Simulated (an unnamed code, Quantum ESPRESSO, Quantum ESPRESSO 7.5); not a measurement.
## Band edges of 1T-NiTe2, 1 layer under strain

Aim: band edges, gap and stiffness of 1T-NiTe2, 1 layer under biaxial strain.

Calculated with Quantum ESPRESSO 7.5; plane-wave DFT, PBE, GBRV ultrasoft pseudopotentials (geometry by the unnamed code with PAW datasets; geometry under PBE).

## Step 1: The starting structure

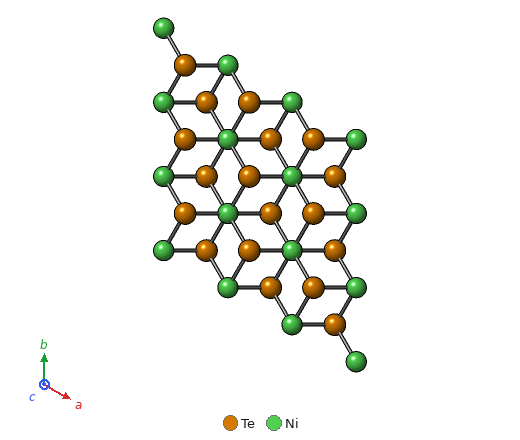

Start, viewed from above; tellurium orange, nickel green. 3×3×1 cells are drawn. Some periodic images of atoms are drawn too.

The cell holds 3 atoms: 2 Te and 1 Ni. Cell: a = 3.780 Å, b = 3.780 Å, c = 17.504 Å, α = 90.0°, β = 90.0°, γ = 120.0°. It derives from NiTe2. Vacuum lies along c.

## Step 2: Relaxation with the unnamed code

A relaxation in the unnamed code fixes the structure of this slab for the runs on it.

input.yaml

```yaml
crystal:
  lattice:
    - [3.78, 0.0, 0.0]
    - [-1.89, 3.2735760263, 0.0]
    - [0.0, 0.0, 17.503961661]
  atoms:
    - { symbol: Te, position: [0.6666666667, 0.3333333333, 0.4284744303] }
    - { symbol: Ni, position: [0.0, 0.0, 0.5] }
    - { symbol: Te, position: [0.3333333333, 0.6666666667, 0.5715255697] }
kpoints:
  mp_grid: { grid: [12, 12, 1] }
hamiltonian:
  xc: pbe
scf:
  occupations: { method: fermi_dirac, width: 0.05 }
  convergence: { dr2_threshold: 1.0e-08 }
efield:
  axis: 3
  dipole_correction: true
  ramp_position: 0.97
  ramp_width: 0.04
relax:
  f_tol: 0.01
  cell: { fix: [c, alpha, beta] }
output:
  write_potential: true
  write_density: true
  volumetric_format: npy
```

The run is started by

```bash
$ dft run input.yaml --threads 2 --pin off --max-ram 4096MiB --backend cpu --events-out ev --progress --plain --runs-dir out
```

Numbers of over 12 decimals in the logs are rounded to 6 here.

Log:

```text
Warning: relax.cell: scf.convergence.dr2_threshold = 1e-8 eV is looser than the 3e-10 eV advised for a relaxation that steers and ends on the stress (1e-10 eV for each atom of the cell: 3). What an SCF threshold leaves in a stress goes as its square root, and in the free energy as the threshold itself, and one threshold admits the most on a small cell: [figures from the program's tests cut] Set scf.convergence.dr2_threshold to 3e-10 eV or tighter. The threshold is an SCF's pass mark: one that does not reach it within its budget of iterations ends unconverged, or closes short of it on a stop that the run arms, and scf.convergence.dr2_threshold's page says what that costs each kind of run
Engine: dft, aarch64-unknown-linux-gnu
Pseudopotentials: kind: paw
Pseudopotential: Te, paw, valence charge 16, recommended cutoff 420 eV (normal), Te.paw
Pseudopotential: Ni, paw, valence charge 18, recommended cutoff 420 eV (normal), Ni.paw
Functional definition: PBE
  parameter kappa = 0.804
  parameter beta = 0.066725
  exchange = pbe_x(kappa = kappa, mu = beta*pi^2/3)
  correlation = pbe_c(beta = beta)
Crystal: 3 atoms, lattice volume = 216.596 Å³
Basis set: ecut = 420 eV, 4211 PW (Γ), exchange–correlation on 54×54×240 points (8 copies of the dense FFT grid, shifted against one another)
Bands: 30, of which v1, the nominal top of the filled ones, is band 25 counted from 1 (24 counted from 0)
Symmetry: 6 space group operations
k-points: 19 of 144 (time reversal used)
Non-local potential: Te, projectors of the file, l = 0: 2, l = 1: 2, l = 2: 2, l = 3: 2
Non-local potential: Ni, projectors of the file, l = 0: 3, l = 1: 2, l = 2: 3, l = 3: 1
PAW form: soft (Blöchl's): semilocal exchange-correlation on the pseudo side does not see the compensation charge
PAW one-centre angular grid: Te, 590 points (default); XC on 64 Gauss nodes
PAW one-centre angular grid: Ni, 590 points (default); XC on 64 Gauss nodes
Initial density: superposition of atomic densities (neutral atoms: chi_scale 0, normalization atom), corrected by the library's trained network
Initial wavefunctions: pseudopotential atomic-orbital guess
Functional: x = pbe(κ = 0.804, μ = 0.219515), c = pbe(β = 0.066725)
SCF iter   1: F=—  HF=-19799.977736 eV  |F-HF|=—  |Δ(HF+E_count)|=         —  Δρ=4.44e-3  dr2=3.81e-2  ethr=1.77e-3  p=0.001 e·Å  D=6.53e-4 V/Å  ΔV_dip=-0.01 eV  dr2_dipole=5.59e-6  V_vac-E_F(+/−)=4.33/4.35 eV  ⟨swp⟩=9.2  Hψ=2914  notcnv=0
efield: sawtooth ramp at fractional position 0.9700 (set: `efield.ramp_position`, or a place that a band, a saddle search or an elastic batch's reference lends), width 0.0400; the density the first Hamiltonian is built on has a dipole p = 0.001 e·Å; the dipole correction subtracts the counter field D = 6.53e-4 V/Å, which shifts the + side's vacuum level by -0.01 eV against the − side's; the planar-averaged density in the ramp window peaks in size at 7.0e-5 e/Å³
preconditioner: auto → LDOS  [insulator: Δε(μ)=0.166 eV  Ē_g=7.898 eV  σ=0.050 eV  W_gap=0.61  n_scr=40 (ndim 8)  ℏωp=11.8 eV  f_vac=0.648  D(μ)=0.76/eV (n_scr^D=4)  ε∞_Penn≈3.2  β→1.0]
SCF iter   2: F=—  HF=-19799.984616 eV  |F-HF|=—  |Δ(HF+E_count)|=   6.88e-3  Δρ=8.50e-3  dr2=1.32e-1  ethr=7.62e-5  p=-0.000 e·Å  D=-3.81e-4 V/Å  ΔV_dip=0.01 eV  dr2_dipole=7.03e-6  V_vac-E_F(+/−)=4.39/4.39 eV  ⟨swp⟩=4.1  Hψ=1489  notcnv=0  defer=1
SCF iter   3: F=—  HF=-19799.975810 eV  |F-HF|=—  |Δ(HF+E_count)|=   8.81e-3  Δρ=2.46e-3  dr2=8.44e-3  ethr=7.62e-5  p=-0.000 e·Å  D=-8.91e-5 V/Å  ΔV_dip=0.00 eV  dr2_dipole=1.59e-7  V_vac-E_F(+/−)=4.32/4.32 eV  ⟨swp⟩=2.4  Hψ=816  notcnv=0  defer=1
SCF iter   4: F=—  HF=-19799.974972 eV  |F-HF|=—  |Δ(HF+E_count)|=   8.38e-4  Δρ=2.59e-4  dr2=2.29e-4  ethr=1.69e-5  p=-0.000 e·Å  D=-2.95e-6 V/Å  ΔV_dip=0.00 eV  dr2_dipole=3.41e-8  V_vac-E_F(+/−)=4.32/4.32 eV  ⟨swp⟩=2.1  Hψ=793  notcnv=0  defer=1
SCF iter   5: F=—  HF=-19799.974947 eV  |F-HF|=—  |Δ(HF+E_count)|=   2.54e-5  Δρ=1.21e-4  dr2=2.43e-5  ethr=4.58e-7  p=-0.000 e·Å  D=-1.13e-5 V/Å  ΔV_dip=0.00 eV  dr2_dipole=8.00e-11  V_vac-E_F(+/−)=4.32/4.32 eV  ⟨swp⟩=2.1  Hψ=958  notcnv=0  defer=1
SCF iter   6: F=—  HF=-19799.974945 eV  |F-HF|=—  |Δ(HF+E_count)|=   1.33e-6  Δρ=1.05e-5  dr2=5.30e-7  ethr=4.85e-8  p=-0.000 e·Å  D=-1.11e-5 V/Å  ΔV_dip=0.00 eV  dr2_dipole=1.87e-11  V_vac-E_F(+/−)=4.32/4.32 eV  ⟨swp⟩=2.1  Hψ=736  notcnv=0  defer=1
SCF iter   7: F=—  HF=-19799.974969 eV  |F-HF|=—  |Δ(HF+E_count)|=   2.37e-5  Δρ=3.52e-6  dr2=6.27e-8  ethr=1.06e-9  p=-0.000 e·Å  D=-8.80e-6 V/Å  ΔV_dip=0.00 eV  dr2_dipole=6.03e-11  V_vac-E_F(+/−)=4.33/4.33 eV  ⟨swp⟩=3.4  Hψ=1145  notcnv=0  defer=1
SCF iter   8: F=—  HF=-19799.974969 eV  |F-HF|=—  |Δ(HF+E_count)|=   5.35e-8  Δρ=4.70e-6  dr2=4.29e-8  ethr=2.00e-11  p=-0.000 e·Å  D=-9.41e-6 V/Å  ΔV_dip=0.00 eV  dr2_dipole=4.55e-11  V_vac-E_F(+/−)=4.33/4.33 eV  ⟨swp⟩=9.4  Hψ=3660  notcnv=0
SCF iter   9: F=-19799.974969 eV  HF=-19799.974969 eV  |F-HF|=3.75e-9  |Δ(HF+E_count)|=   3.99e-9  Δρ=2.13e-7  dr2=1.40e-10  ethr=2.00e-11  p=-0.000 e·Å  D=-8.41e-6 V/Å  ΔV_dip=0.00 eV  dr2_dipole=1.38e-11  V_vac-E_F(+/−)=4.33/4.33 eV  ⟨swp⟩=7.8  Hψ=3573  notcnv=0
SCF 1 converged in 9 iterations: F = -19799.974969 eV  dr2 = 1.40e-10
  greatest PAW one-centre occupation: 1.000 electrons in one spin orbital (limit 2), on the Ni atom at site 1 (counted from 0), in its partial waves of l = 1
relax step   1: F+E_penalty+E_count = -19799.97496920 eV  Δ(F+E_penalty+E_count) = +0.000e0 eV  max|allowed force component| = 1.059e0 eV/Å  Δτ_max = 0.0000 Å  P = +1.894 GPa  Ω = 216.596 Å³  fix = [c, alpha, beta]  reactions: c +1.962 GPa  (9 SCF iters, accepted)
Crystal: 3 atoms, lattice volume = 215.651 Å³
Basis set: ecut = 420 eV, 4199 PW (Γ), exchange–correlation on 54×54×240 points (8 copies of the dense FFT grid, shifted against one another)
Initial density: handed on by an earlier stage of this run
Initial wavefunctions: those handed on with the density
iter 1 solved again at ethr=1.35e-4 eV; its pass at ethr=3.10e-3 eV (dr2=6.76e-2 eV) is discarded
SCF iter   1: F=—  HF=-19800.054119 eV  |F-HF|=—  |Δ(HF+E_count)|=         —  Δρ=7.10e-3  dr2=6.51e-2  ethr=1.35e-4  p=-0.000 e·Å  D=-9.22e-6 V/Å  ΔV_dip=0.00 eV  dr2_dipole=8.11e-12  V_vac-E_F(+/−)=4.53/4.53 eV  ⟨swp⟩=1.9  Hψ=3141  notcnv=0
[...]
relax step   4: F+E_penalty+E_count = -19800.09126187 eV  Δ(F+E_penalty+E_count) = -1.381e-3 eV  max|allowed force component| = 7.262e-2 eV/Å  Δτ_max = 0.0307 Å  P = +0.083 GPa  Ω = 218.142 Å³  energy of the carried Pulay correction = -1.086e-4 eV  fix = [c, alpha, beta]  reactions: c +0.145 GPa  (8 SCF iters, accepted)
[...]
relax step   5: F+E_penalty+E_count = -19800.09198870 eV  Δ(F+E_penalty+E_count) = -7.268e-4 eV  max|allowed force component| = 2.729e-3 eV/Å  Δτ_max = 0.0113 Å  P = +0.000 GPa  Ω = 217.495 Å³  energy of the carried Pulay correction = -6.327e-5 eV  fix = [c, alpha, beta]  reactions: c -0.004 GPa  (6 SCF iters, accepted)
Initial wavefunctions: pseudopotential atomic-orbital guess (no wavefunctions were taken with the density)
iter 1 solved again at ethr=1.68e-6 eV; its pass at ethr=3.10e-3 eV (dr2=8.42e-4 eV) is discarded
SCF iter   1: F=—  HF=-19800.089674 eV  |F-HF|=—  |Δ(HF+E_count)|=         —  Δρ=1.02e-4  dr2=7.54e-7  ethr=1.68e-6  p=-0.000 e·Å  D=-3.08e-6 V/Å  ΔV_dip=0.00 eV  dr2_dipole=3.76e-12  V_vac-E_F(+/−)=4.45/4.45 eV  ⟨swp⟩=3.1  Hψ=4232  notcnv=0
efield: sawtooth ramp at fractional position 0.9700 (set: `efield.ramp_position`, or a place that a band, a saddle search or an elastic batch's reference lends), width 0.0400; the density the first Hamiltonian is built on has a dipole p = -0.000 e·Å; the dipole correction subtracts the counter field D = -3.08e-6 V/Å, which shifts the + side's vacuum level by +0.00 eV against the − side's; the planar-averaged density in the ramp window peaks in size at 4.4e-6 e/Å³
eigensolver tolerance schedule: the retry pair's looser diagonalisation over-reported the residual by 1115.16 of it (diagonalisation noise at 1.54 of the residual, at the tolerance the schedule requests for it); recorded, not acted on — ethr = c·dr2/N_el stays at c = 1.0e-1
preconditioner: auto → LDOS  [insulator: Δε(μ)=0.147 eV  Ē_g=7.629 eV  σ=0.050 eV  W_gap=0.63  n_scr=40 (ndim 8)  ℏωp=11.8 eV  f_vac=0.636  D(μ)=1.23/eV (n_scr^D=4)  ε∞_Penn≈3.4  β→1.0]
SCF iter   2: F=—  HF=-19800.092046 eV  |F-HF|=—  |Δ(HF+E_count)|=   2.37e-3  Δρ=1.11e-5  dr2=5.69e-7  ethr=1.51e-9  p=-0.000 e·Å  D=-2.53e-6 V/Å  ΔV_dip=0.00 eV  dr2_dipole=2.80e-12  V_vac-E_F(+/−)=4.46/4.46 eV  ⟨swp⟩=3.8  Hψ=1394  notcnv=0
SCF iter   3: F=—  HF=-19800.092018 eV  |F-HF|=—  |Δ(HF+E_count)|=   2.81e-5  Δρ=1.13e-5  dr2=1.71e-7  ethr=1.14e-9  p=-0.000 e·Å  D=-2.88e-6 V/Å  ΔV_dip=0.00 eV  dr2_dipole=1.42e-13  V_vac-E_F(+/−)=4.45/4.45 eV  ⟨swp⟩=2.8  Hψ=981  notcnv=0
SCF iter   4: F=—  HF=-19800.092035 eV  |F-HF|=—  |Δ(HF+E_count)|=   1.78e-5  Δρ=5.68e-6  dr2=4.09e-8  ethr=3.43e-10  p=-0.000 e·Å  D=-2.93e-6 V/Å  ΔV_dip=0.00 eV  dr2_dipole=9.62e-14  V_vac-E_F(+/−)=4.45/4.45 eV  ⟨swp⟩=2.8  Hψ=1002  notcnv=0
SCF iter   5: F=—  HF=-19800.092044 eV  |F-HF|=—  |Δ(HF+E_count)|=   9.18e-6  Δρ=2.35e-6  dr2=1.08e-8  ethr=8.17e-11  p=-0.000 e·Å  D=-2.90e-6 V/Å  ΔV_dip=0.00 eV  dr2_dipole=8.91e-14  V_vac-E_F(+/−)=4.45/4.45 eV  ⟨swp⟩=2.3  Hψ=693  notcnv=0
iter 6 met the thresholds in force, and the SCF goes on: an eigenvalue changes by 3.83 meV, over its tolerance of 3.16 meV (output.eigenvalues, Limitations)
SCF iter   6: F=-19800.092045 eV  HF=-19800.092045 eV  |F-HF|=9.29e-8  |Δ(HF+E_count)|=   9.17e-7  Δρ=4.99e-7  dr2=3.10e-10  ethr=2.00e-11  p=-0.000 e·Å  D=-2.92e-6 V/Å  ΔV_dip=0.00 eV  dr2_dipole=3.01e-15  V_vac-E_F(+/−)=4.45/4.45 eV  ⟨swp⟩=12.8  Hψ=3857  notcnv=0
SCF iter   7: F=-19800.092045 eV  HF=-19800.092045 eV  |F-HF|=4.69e-9  |Δ(HF+E_count)|=   8.85e-8  Δρ=6.22e-8  dr2=1.49e-11  ethr=1.00e-12  p=-0.000 e·Å  D=-2.91e-6 V/Å  ΔV_dip=0.00 eV  dr2_dipole=2.08e-16  V_vac-E_F(+/−)=4.45/4.45 eV  ⟨swp⟩=6.7  Hψ=3205  notcnv=0
SCF 6 converged in 7 iterations: F = -19800.092045 eV  dr2 = 1.49e-11
relax step   6: F+E_penalty+E_count = -19800.09204549 eV  Δ(F+E_penalty+E_count) = -5.679e-5 eV  max|allowed force component| = 2.734e-3 eV/Å  Δτ_max = 0.0000 Å  P = -0.000 GPa  Ω = 217.495 Å³  fix = [c, alpha, beta]  reactions: c -0.005 GPa  stress off target by 2.18e-3 GPa on what of the cell is left free  SCF on the basis re-selected at this cell (its energy is not comparable with the rows above)  (7 SCF iters)
basis re-selected at this cell: Δ(F+E_penalty+E_count) = -5.679e-5 eV, ΔP = -0.001 GPa vs the last step (what re-selecting the basis moved, of the pressure what is left beyond the Pulay correction that the steps carried, after the strain that the cell walked since its last selection, with what the two solves' SCF thresholds leave and, on support functions, any second-order correction that the steps lacked; it is no m [...]
SCF converged after 7 iterations
an eigenvalue changed by more than its tolerance at an iteration that met the thresholds in force, so the SCF went on 1 time: the last check found none over its tolerance
Free energy (F): -19800.092045 eV
Harris-Foulkes:  -19800.092045 eV  (|F-HF|=4.69e-9)
Internal energy: -19800.080902 eV  (E = F + TS)
E sigma→0 (E₀):  -19800.086474 eV
Entropy (-TS):   -0.011144 eV (-3.715 meV/atom)
Fermi energy:    0.831090 eV
Dipole field:    D = -0.000003 V/Å  (p = -0.000003 e·Å, saw-weighted, corrected)
Work function:   Φ+ = 4.4540 eV   Φ− = 4.4539 eV
Levels:          The Fermi level and band energies are counted from a zero that moves with the ramp; work functions are not
--- Per-component energies (eV) ---
  E_band       = -1392.185820
  E_kinetic    = 644.327634
  E_local      = -37633.839526  (includes V_loc(G=0)·N_el)
  E_nonlocal   = 15.863485
  E_hartree    = 18593.346361
  E_xc         = -332.981428
  E_vxc        = -317.075739  (∫ρ·V_xc dr)
  E_paw        = -10956.063628  (= ΣΔE_a)
  E_vpaw       = -1288.155028  (= ΣTr[D̂ρ^β])
  E_aug_tail   = 0.000107  (compensation charges beyond the density's cutoff)
  E_efield     = 0.000000  (sawtooth field / dipole correction)
  E_vefield    = 0.000025  (∫n·V_field dr)
  E_ewald      = 9869.266093
  E_smearing   = -0.011144  (= −TS)
  E_closure    = -0.000000  (closes the sum)
  Σ components = -19800.092045   (vs F -19800.092045, Δ=0.00e0)
--- Forces (eV/Å), atoms counted from 1 ---
  atom   1  Te    -0.00000000    -0.00000000     0.00273409
  atom   2  Ni    -0.00000000    -0.00000000    -0.00000050
  atom   3  Te     0.00000000     0.00000000    -0.00273361
  max |Σ_I F_I| component: 1.90e-8 eV/Å
--- Stress (GPa, compression-positive) ---
        0.002183      -0.000000      -0.000000
       -0.000000       0.002183      -0.000000
       -0.000000      -0.000000      -0.005458
  P = ⅓ Tr σ = -0.0004 GPa (-0.004 kbar)
--- Band table (eV; the first three rows and the last of 19) ---
  k-point 0: bands = [... 21 lower, -0.9564, 0.0329, 1.2039, 1.2039, 2.3706, 2.3706, 4.5251, 4.9317, ... 1 higher]
  k-point 1: bands = [... 21 lower, -1.0060, 0.1414, 0.6855, 1.0064, 1.9475, 2.3638, 4.6496, 5.0637, ... 1 higher]
  k-point 2: bands = [... 21 lower, -1.1719, -0.1959, 0.4123, 0.5430, 1.1550, 2.3178, 4.9381, 5.2672, ... 1 higher]
  k-point 18: bands = [... 21 lower, -2.0602, -1.4396, -0.9010, -0.9010, 1.1135, 1.1135, 5.2319, 7.1582, ... 1 higher]
--- Relaxed structure (5 steps of the walk, 5 accepted, 1 SCFs on fresh bases) ---
  F+E_penalty+E_count = -19800.09204549 eV   max|allowed force component| = 2.734e-3 eV/Å   (the final SCF, on the basis selected at the relaxed cell)
  cell:  # Å, volume = 217.4952 Å³
    - [3.787838, 0.0, 0]
    - [-1.893919, 3.280364, 0]
    - [0, 0, 17.503961661]
  atoms:
    - { symbol: Te, position: [0.666667, 0.333333, 0.422236] }
    - { symbol: Ni, position: [0, 0, 0.500000] }
    - { symbol: Te, position: [0.333333, 0.666667, 0.577764] }
```

It took 28 s on 2 threads of Arm Neoverse V2, shared host; peak memory 0.48 GiB; 56 s of CPU time.

The steps of the relaxation:

| step | energy less that of the first step (eV) | largest force component (eV/Å) | pressure (GPa) | volume (Å³) |
| --- | --- | --- | --- | --- |
| 1 | 0.0000 | 1.0591 | 1.89 | 216.60 |
| 2 | -0.0727 | 0.5191 | -0.94 | 215.65 |
| 3 | -0.1149 | 0.1202 | -0.13 | 216.31 |
| 4 | -0.1163 | 0.0726 | 0.08 | 218.14 |
| 5 | -0.1170 | 0.0027 | 0.00 | 217.50 |
| 6* | -0.1171 | 0.0027 | 0.00 | 217.50 |

Relaxation steps marked * repeat the geometry before them on a plane-wave basis chosen anew for their cell, so energy and pressure can jump there.

Forces are held to the 6 operations that the run works with; a distortion that breaks them can't arise in this run.

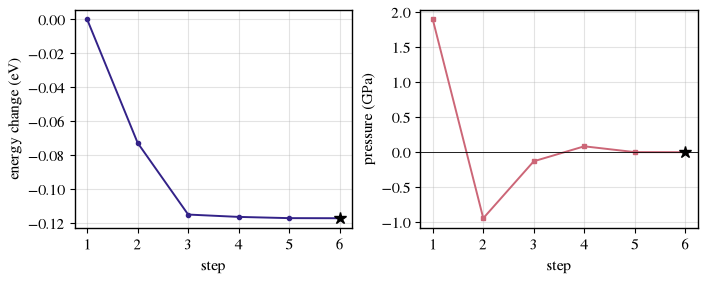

Energy and pressure along the relaxation. Stars mark steps on a basis chosen anew.

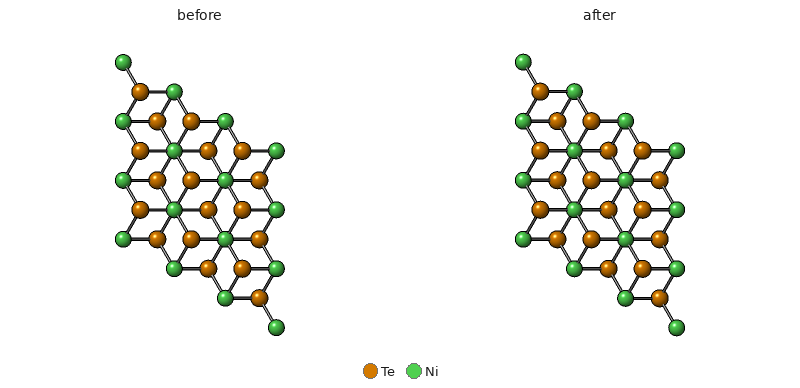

The structure before and after the relaxation, drawn at the same scale.

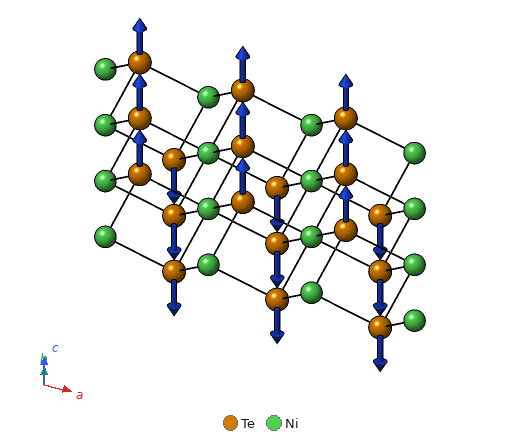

Displacements in the relaxation, exaggerated, measured against the changing cell; the longest in the cell stands for 0.11 Å. 3×3×1 cells are drawn. Some periodic images of atoms are drawn too.

| cell as run | before | after | change |
| --- | --- | --- | --- |
| a (Å) | 3.780 | 3.788 | +0.2 % |
| b (Å) | 3.780 | 3.788 | +0.2 % |

The atoms that moved most (Å, along periodic axes as changes of fractional coordinates times the final cell, across vacuum about the mean position):

| atom | dx | dy | dz | length |
| --- | --- | --- | --- | --- |
| Te1 | 0.000 | 0.000 | -0.109 | 0.109 |
| Te3 | 0.000 | 0.000 | 0.109 | 0.109 |

Final coordinates:

```xyz
3
Lattice="3.7878 0.0000 0.0000 -1.8939 3.2804 0.0000 0.0000 0.0000 17.5040" Properties=species:S:1:pos:R:3
Te    1.8939    1.0935    7.3908
Ni    0.0000    0.0000    8.7520
Te    0.0000    2.1869   10.1132
```

Numbers from this step:

| Quantity | Value |
| --- | --- |
| free energy | -19800.0920 eV |
| energy at zero smearing | -19800.0865 eV |
| smearing term TS | 0.01114 eV |
| Fermi energy | 0.8311 eV |
| symmetry operations | 6 |
| work function of the upper face | 4.454 eV |
| work function of the lower face | 4.454 eV |
| dipole along the normal | -3.48e-6 e·Å |

(Continued in part 2 of 2.)

[Logs are printed without paths, hosts, clocks, repeated set-up lines and the standing remarks that a program may print on its own settings, such as how far it seeks lower states.]

[Hosts, paths, dates, database ids (printed as entryN), source tags and the programs' standing remarks are cut or masked in the printed files.]

[Maps of the electrostatic potential energy from the unnamed code leave out the sawtooth potential of an applied field or a dipole correction, so their vacuum need not be flat; planar profiles and work functions include it.]
